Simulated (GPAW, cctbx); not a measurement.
# What bonds do to a routine refinement of AgO

AgO, cubic, space group F4̄3m (No. 216), a = 5.045 Å. X-ray intensities were simulated from a PBE density from GPAW (a 550 eV cutoff and 6 × 6 × 6 k-points), with known thermal motion and noise (60,000 counts for the strongest reflection, and 0.5 % on top), and then refined in cctbx with spherical atoms, as is usual. The goodness of fit tells how far the misfit exceeds the noise, for three ranges of the data; d is the spacing of the reflecting planes.

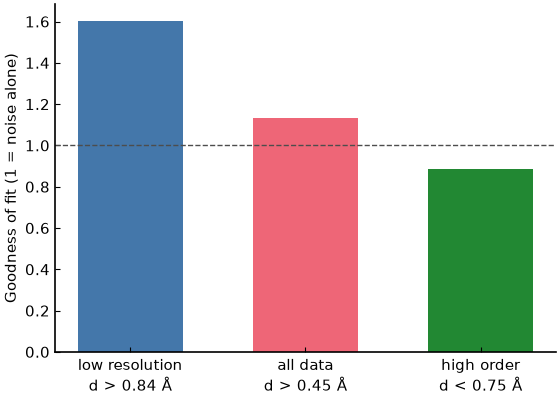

With the low-resolution data alone the goodness of fit is 1.6, with the high-order data 0.9. Electrons moved by bonding scatter mostly to low angles, and spherical atoms can't follow them there. In all three fits the displacement parameters stay within 5 % or three standard uncertainties of the true ones.

Whether AgO takes this structure at room conditions isn't tested here.

Wall times of the underlying runs (AgO), on shared hosts:

| program | run | level | atoms | k-mesh | cutoff | hardware | runs | wall time |
| --- | --- | --- | --- | --- | --- | --- | --- | --- |
| GPAW | SCF and density | PBE | 2 | 6×6×6 | 550 eV | 4 MPI ranks of Arm Neoverse V1 | 1 | 5.2 s |
| cctbx | simulated reflections | – | – | – | – | 1 thread of Arm Neoverse V1 | 1 | 0.37 s |
| cctbx | refinement | – | – | – | – | 1 thread of Arm Neoverse V1 | 3 | 0.45 to 0.46 s each |

Each time is that of one step. Some steps read the files of earlier runs, which need not all be listed here.
